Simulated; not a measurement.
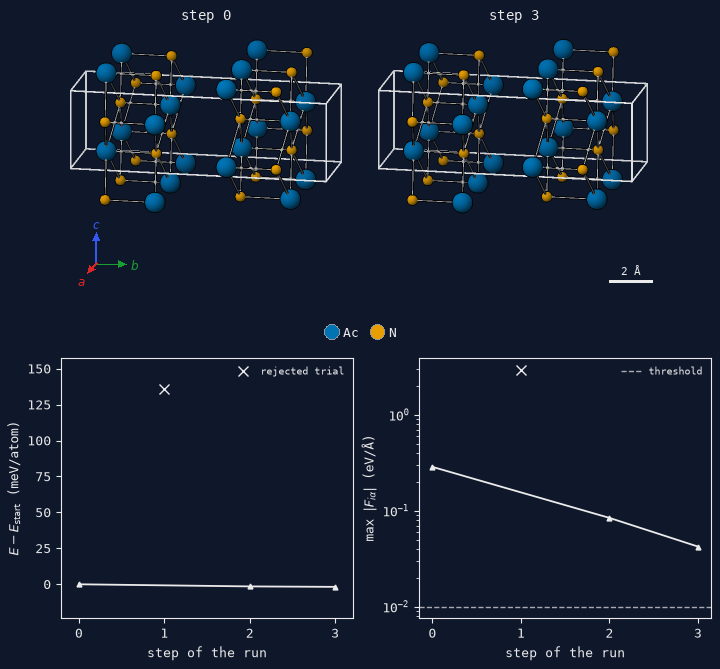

First and last geometry of a relaxation of crystalline AcN (built on the CrB type), with the history of the run. Style: ball-and-stick. Shown: the conventional cell (2 times the calculation's cell), slightly off an axis. Lengths and directions refer to the drawn axes.

Case: volume × 0.980.

These are results of DFT PBEsol, scalar-relativistic, plane waves, PAW, not measurements. Settings: plane-wave cutoff 600 eV; k-point mesh 10 × 10 × 8; occupations gaussian; smearing width 0.05 eV; no spin polarisation; cell relaxed at fixed volume; force threshold 0.01 eV/Å; at most 40 steps.

### Did the run converge, and what did it change?

The run was cut off at its time limit before the relaxation converged, so the last structure is only a point on the way. Over 2 accepted moves (3 points after the start) the energy falls by 1.8 meV per atom. Largest force component: 0.29 eV/Å at the start, 0.042 eV/Å at the end. The pressure goes from 2.08 to 0.84 GPa. The line search rejected the trial step at point 1 of the run. The largest moves relative to the cell, 0.018 Å, are those of Ac atoms. By element the largest moves are Ac 0.018 Å, N 0.011 Å. The drawn cell changes at constant volume: a 3.677 → 3.688 Å (+0.3 %), b 12.204 → 12.105 Å (−0.8 %), c 3.767 → 3.788 Å (+0.5 %). Near-neighbour distances that change, for instance: Ac–N 2.650 → 2.661 Å, Ac–N 2.382 → 2.392 Å. The space group stays Cmcm (No. 63). Cost: 39 s on 4 threads of Arm Neoverse V2 (shared host), peak memory 1 GiB.
